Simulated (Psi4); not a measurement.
## C$_{2}$H$_{4}$Cl$_{2}$ (charge −1): single-point calculation

- system: C$_{2}$H$_{4}$Cl$_{2}$, charge −1, multiplicity 2
- method: B2PLYP/cc-pVDZ, UKS (Psi4 1.11)

The geometry is that of the parent species in another charge or spin state. The geometry comes from this level: PBE0-D4/def2-TZVP.

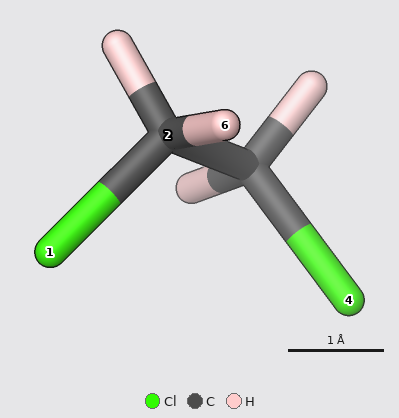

*The input geometry (stick view, seen at a tilt; atoms are numbered from 1 in the order of the input).*

The input (job.py):
```python
import psi4

psi4.set_memory(1600000000)
psi4.set_num_threads(1)
psi4.set_output_file('c2h4cl2.out', False)

molecule = psi4.geometry("""
-1 2
Cl    -3.86171203     0.27724172    -0.88675398
C     -0.87479202     1.06219616     0.42707810
C      1.18599212    -0.70214664    -0.41997273
Cl     0.81700419    -3.80010696     0.81709868
H     -0.42739936     2.97760366    -0.19260089
H     -1.07778640     1.04142807     2.47504989
H      3.00375747     0.00336371     0.25152255
H      1.23493602    -0.85959862    -2.47145941
units au
symmetry c1
""")

psi4.set_options({
    'basis': 'cc-pVDZ',
    'reference': 'uks',
    'puream': True,
    'scf_type': 'df',
    'dft_radial_points': 99,
    'dft_spherical_points': 590,
    'num_frozen_docc': 12,
    'maxiter': 100,
})

energy_value = psi4.energy("b2plyp", molecule=molecule)
print(f'total energy {energy_value:.8f} hartree = {energy_value * 27.211386:.5f} eV')
```

Launch command:
```bash
python job.py
```

What the program printed:
```
Psi4 1.11 release

   => Loading Basis Set <=

    Name: CC-PVDZ
    Role: ORBITAL
    Keyword: BASIS

         ---------------------------------------------------------
                                   SCF
                              UKS Reference
                        1 Threads,   1525 MiB Core
         ---------------------------------------------------------

  ==> Geometry <==

    Molecular point group: c1
    Full point group: C1

    Geometry (in Bohr), charge = -1, multiplicity = 2:

       Center              X                  Y                   Z               Mass
    ------------   -----------------  -----------------  -----------------  -----------------
         CL          -2.841178640919     1.458047985890    -0.863404756710    34.968852682000
         C            0.145741369081     2.243002425890     0.450427323290    12.000000000000
         C            2.206525509081     0.478659625890    -0.396623506710    12.000000000000
         CL           1.837537579081    -2.619300694110     0.840447903290    34.968852682000
         H            0.593134029081     4.158409925890    -0.169251666710     1.007825032230
         H           -0.057253010919     2.222234335890     2.498399113290     1.007825032230
         H            4.024290859081     1.184169975890     0.274871773290     1.007825032230
         H            2.255469409081     0.321207645890    -2.448110186710     1.007825032230

  Running in c1 symmetry.

  Rotational constants: A =      0.33696  B =      0.07525  C =      0.06538 [cm^-1]
  Rotational constants: A =  10101.94659  B =   2256.00063  C =   1960.18701 [MHz]
  Nuclear repulsion =  203.328104690903416

  Charge       = -1
  Multiplicity = 2
  Electrons    = 51
  Nalpha       = 26
  Nbeta        = 25

  ==> Algorithm <==

  SCF Algorithm Type is DF.
  DIIS enabled.
  MOM disabled.
  Fractional occupation disabled.
  Guess Type is SAD.
  Energy threshold   = 1.00e-06
  Density threshold  = 1.00e-06
  Integral threshold = 1.00e-12

  ==> Primary Basis <==

  Basis Set: CC-PVDZ
    Blend: CC-PVDZ
    Number of shells: 40
    Number of basis functions: 84
    Number of Cartesian functions: 88
    Spherical Harmonics?: true
    Max angular momentum: 2

  ==> DFT Potential <==

   => LibXC <=

    Version 7.1.2

   => Composite Functional: B2PLYP <=

    B2PLYP Double Hybrid Exchange-Correlation Functional

    Deriv               =              1
    GGA                 =           TRUE
    Meta                =          FALSE

    Exchange Hybrid     =           TRUE
    MP2 Hybrid          =           TRUE

   => Exchange Functionals <=

    0.4700     XC_GGA_X_B88

   => Exact (HF) Exchange <=

    0.5300               HF

   => Correlation Functionals <=

    0.7300     XC_GGA_C_LYP

   => MP2 Correlation <=

    0.2700       MP2

   => LibXC Density Thresholds  <==

    XC_GGA_C_LYP:  1.00E-14
    XC_GGA_X_B88:  1.00E-15

   => Molecular Quadrature <=

    Radial Scheme          =       TREUTLER
    Pruning Scheme         =           NONE
    Nuclear Scheme         =       TREUTLER

    Blocking Scheme        =         OCTREE
    BS radius alpha        =              1
    Pruning alpha          =              1
    Radial Points          =             99
    Spherical Points       =            590
    Total Points           =         434550
    Total Blocks           =           3110
    Max Points             =            256
    Max Functions          =             84
    Weights Tolerance      =       1.00E-15

   => Loading Basis Set <=

    Name: (CC-PVDZ AUX)
    Role: JKFIT
    Keyword: DF_BASIS_SCF

  ==> Integral Setup <==

  DFHelper Memory: AOs need 0.027 GiB; user supplied 0.138 GiB.
  SCF_SUBTYPE=INCORE selected. In-core MEM_DF algorithm will be used.
  Using in-core AOs.

  ==> MemDFJK: Density-Fitted J/K Matrices <==

    J tasked:                   Yes
    K tasked:                   Yes
    wK tasked:                   No
    Memory [MiB]:               141
    Algorithm:                 Core
    Schwarz Cutoff:           1E-12
    Mask sparsity (%):       0.0000
    Fitting Condition:        1E-10

   => Auxiliary Basis Set <=

  Basis Set: (CC-PVDZ AUX)
    Blend: CC-PVDZ-JKFIT
    Number of shells: 156
    Number of basis functions: 456
    Number of Cartesian functions: 522
    Spherical Harmonics?: true
    Max angular momentum: 3

  Cached 100.0% of DFT collocation blocks in 0.980 [GiB].

  Minimum eigenvalue in the overlap matrix is 6.2570856365E-03.
  Reciprocal condition number of the overlap matrix is 1.1898827624E-03.
    Using symmetric orthogonalization.

  ==> Pre-Iterations <==

  SCF Guess: Superposition of Atomic Densities via on-the-fly atomic UHF (no occupation information).

   -------------------------
    Irrep   Nso     Nmo
   -------------------------
     A         84      84
   -------------------------
    Total      84      84
   -------------------------

  ==> Iterations <==

                           Total Energy        Delta E     RMS |[F,P]|

   @DF-UKS iter SAD:  -998.23037196835628   -9.98230e+02   0.00000e+00
   @DF-UKS iter   1:  -998.16063205850071    6.97399e-02   6.45347e-03 DIIS/ADIIS
   @DF-UKS iter   2:  -998.19481717743520   -3.41851e-02   6.28226e-03 DIIS/ADIIS
   @DF-UKS iter   3:  -998.34033137921654   -1.45514e-01   5.86289e-04 DIIS/ADIIS
   @DF-UKS iter   4:  -998.34254286879457   -2.21149e-03   2.39022e-04 DIIS/ADIIS
   @DF-UKS iter   5:  -998.34357407780578   -1.03121e-03   1.38062e-04 DIIS/ADIIS
   @DF-UKS iter   6:  -998.34411987249905   -5.45795e-04   9.66983e-05 DIIS
   @DF-UKS iter   7:  -998.34487126699412   -7.51394e-04   5.23967e-05 DIIS
   @DF-UKS iter   8:  -998.34504748629070   -1.76219e-04   2.28231e-05 DIIS
   @DF-UKS iter   9:  -998.34508627517414   -3.87889e-05   7.58209e-06 DIIS
   @DF-UKS iter  10:  -998.34508923507576   -2.95990e-06   2.06743e-06 DIIS
   @DF-UKS iter  11:  -998.34508939780619   -1.62730e-07   8.67002e-07 DIIS
  Energy and wave function converged.

  ==> Post-Iterations <==

   Electrons on quadrature grid:
      Nalpha   =   25.9999979644 ; deviation = -2.036e-06
      Nbeta    =   24.9999992988 ; deviation = -7.012e-07
      Ntotal   =   50.9999972631 ; deviation = -2.737e-06

   @Spin Contamination Metric:   2.753443409E-03
   @S^2 Expected:                7.500000000E-01
   @S^2 Observed:                7.527534434E-01
   @S   Expected:                5.000000000E-01
   @S   Observed:                5.000000000E-01

    Orbital Energies [Eh]
    ---------------------

    Alpha Occupied:

       1A   -102.700463     2A   -102.700437     3A    -10.467026
       4A    -10.466588     5A     -9.697211     6A     -9.697186
       7A     -7.337147     8A     -7.337122     9A     -7.330294
      10A     -7.330269    11A     -7.330140    12A     -7.330116
      13A     -0.800313    14A     -0.749733    15A     -0.626838
      16A     -0.506575    17A     -0.353158    18A     -0.342489
      19A     -0.300907    20A     -0.256659    21A     -0.246321
      22A     -0.169321    23A     -0.162040    24A     -0.153724
      25A     -0.151070    26A      0.151535

    Alpha Virtual:

      27A      0.284640    28A      0.298473    29A      0.316707
      30A      0.346256    31A      0.349599    32A      0.450984
      33A      0.674348    34A      0.674552    35A      0.685254
      36A      0.711084    37A      0.743967    38A      0.770786
      39A      0.779338    40A      0.802620    41A      0.833570
      42A      0.839893    43A      0.847331    44A      0.885355
      45A      0.887912    46A      0.906599    47A      0.917565
      48A      0.944580    49A      0.992376    50A      1.004885
      51A      1.044654    52A      1.050090    53A      1.058546
      54A      1.063627    55A      1.069709    56A      1.099004
      57A      1.218775    58A      1.260992    59A      1.303650
      60A      1.371833    61A      1.414164    62A      1.468795
      63A      1.590943    64A      1.677404    65A      1.690428
      66A      1.696483    67A      1.885365    68A      1.918137
      69A      1.935356    70A      1.953841    71A      1.965970
      72A      2.018999    73A      2.037264    74A      2.046572
      75A      2.228238    76A      2.235296    77A      2.290528
      78A      2.397915    79A      2.507534    80A      2.517477
      81A      2.751994    82A      2.794010    83A      2.851706
      84A      2.892362

    Beta Occupied:

       1A   -102.699508     2A   -102.699482     3A    -10.459832
       4A    -10.459434     5A     -9.696103     6A     -9.696078
       7A     -7.334325     8A     -7.334300     9A     -7.329544
      10A     -7.329519    11A     -7.329494    12A     -7.329470
      13A     -0.789018    14A     -0.738585    15A     -0.618844
      16A     -0.488642    17A     -0.345089    18A     -0.335124
      19A     -0.284333    20A     -0.245843    21A     -0.236727
      22A     -0.164444    23A     -0.157443    24A     -0.148261
      25A     -0.146862

    Beta Virtual:

      26A      0.283674    27A      0.314634    28A      0.319963
      29A      0.331124    30A      0.356865    31A      0.362829
      32A      0.459879    33A      0.681763    34A      0.684478
      35A      0.694142    36A      0.718364    37A      0.751537
      38A      0.776462    39A      0.789627    40A      0.806636
      41A      0.838459    42A      0.845925    43A      0.850412
      44A      0.893030    45A      0.897952    46A      0.916386
      47A      0.922508    48A      0.948822    49A      0.996334
      50A      1.008218    51A      1.048539    52A      1.054357
      53A      1.062310    54A      1.068229    55A      1.073051
      56A      1.108422    57A      1.224963    58A      1.275933
      59A      1.308658    60A      1.379151    61A      1.420547
      62A      1.477435    63A      1.595220    64A      1.682172
      65A      1.694081    66A      1.700634    67A      1.888168
      68A      1.920032    69A      1.945498    70A      1.959946
      71A      1.971795    72A      2.021752    73A      2.045045
      74A      2.052439    75A      2.232652    76A      2.247006
      77A      2.295517    78A      2.402919    79A      2.513061
      80A      2.521052    81A      2.757209    82A      2.800952
      83A      2.855445    84A      2.896058

    Final Occupation by Irrep:
              A
    DOCC [    25 ]
    SOCC [     1 ]
    NA   [    26 ]
    NB   [    25 ]

  @DF-UKS Final Energy:  -998.34508939780619

   => Energetics <=

    Nuclear Repulsion Energy =            203.3281046909034160
    One-Electron Energy =               -1791.0105406042207505
    Two-Electron Energy =                 622.3207717963485948
    DFT Exchange-Correlation Energy =     -32.9834252808375865
    Empirical Dispersion Energy =           0.0000000000000000
    VV10 Nonlocal Energy =                  0.0000000000000000
    Total Energy =                       -998.3450893978061913

  UHF NO Occupations:
  HONO-2 :   24  A 1.9997587
  HONO-1 :   25  A 1.9993159
  HONO-0 :   26  A 1.0000000
  LUNO+0 :   27  A 0.0006841
  LUNO+1 :   28  A 0.0002413
  LUNO+2 :   29  A 0.0001663
  LUNO+3 :   30  A 0.0001529

Computation Completed

Properties will be evaluated at   0.000000,   0.000000,   0.000000 [a0]

Properties computed using the SCF density matrix

 Multipole Moments:

 ------------------------------------------------------------------------------------
     Multipole            Electronic (a.u.)      Nuclear  (a.u.)        Total (a.u.)
 ------------------------------------------------------------------------------------

 L = 1.  Multiply by 2.5417464519 to convert [e a0] to [Debye]
 Dipole X            :         -3.9736586            3.8673445           -0.1063141
 Dipole Y            :         -4.5977436            4.4746982           -0.1230455
 Dipole Z            :         -0.0908617            0.0884654           -0.0023962
 Magnitude           :                                                    0.1626303

 ------------------------------------------------------------------------------------

	total time  =         30 seconds =       0.50 minutes

   => Loading Basis Set <=

    Name: (CC-PVDZ AUX)
    Role: RIFIT
    Keyword: DF_BASIS_MP2

	 --------------------------------------------------------
	                          DF-MP2
	      2nd-Order Density-Fitted Moller-Plesset Theory
	              UMP2 Wavefunction,   1 Threads

	 --------------------------------------------------------

	 --------------------------------------------------------
	                 NBF =    84, NAUX =   320
	 --------------------------------------------------------
	   CLASS    FOCC     OCC    AOCC    AVIR     VIR    FVIR
	   ALPHA      12      26      14      58      58       0
	    BETA      12      25      13      59      59       0
	 --------------------------------------------------------

	-----------------------------------------------------------
	 ==================> DF-MP2 Energies <====================
	-----------------------------------------------------------
	 Reference Energy          =    -998.3450893978061913 [Eh]
	 Singles Energy            =      -0.0000000000000000 [Eh]
	 Same-Spin Energy          =      -0.1923096471604041 [Eh]
	 Opposite-Spin Energy      =      -0.5231920404287973 [Eh]
	 Correlation Energy        =      -0.7155016875892013 [Eh]
	 Total Energy              =    -999.0605910853953446 [Eh]
	-----------------------------------------------------------
	 ================> DF-SCS-MP2 Energies <==================
	-----------------------------------------------------------
	 SCS Same-Spin Scale       =       0.3333333333333333 [-]
	 SCS Opposite-Spin Scale   =       1.2000000000000000 [-]
	 SCS Same-Spin Energy      =      -0.0641032157201347 [Eh]
	 SCS Opposite-Spin Energy  =      -0.6278304485145567 [Eh]
	 SCS Correlation Energy    =      -0.6919336642346914 [Eh]
	 SCS Total Energy          =    -999.0370230620409302 [Eh]
	-----------------------------------------------------------

    B2PLYP Energy Summary
    ---------------------
    DFT Reference Energy                  =  -998.3450893978061913
    Scaled MP2 Correlation                =    -0.1931854556490844
    @Final double-hybrid DFT total energy =  -998.5382748534552775

	total time  =          0 seconds =       0.00 minutes
```

Standard output:
```
total energy -998.53827485 hartree = -27171.61043 eV
```

Key numbers:

```tsv
quantity	value
outcome	converged
total energy	−998.538275 hartree
SCF energy	−998.345089 hartree
basis functions	84
⟨S²⟩	0.753
hardware	1 thread of Intel Xeon @ 2.70GHz, 189 GiB of memory available, shared host
wall time	33 s
peak memory	1.3 GiB
```

Notes:

The record of the run, not the program, notes: unbound anion.
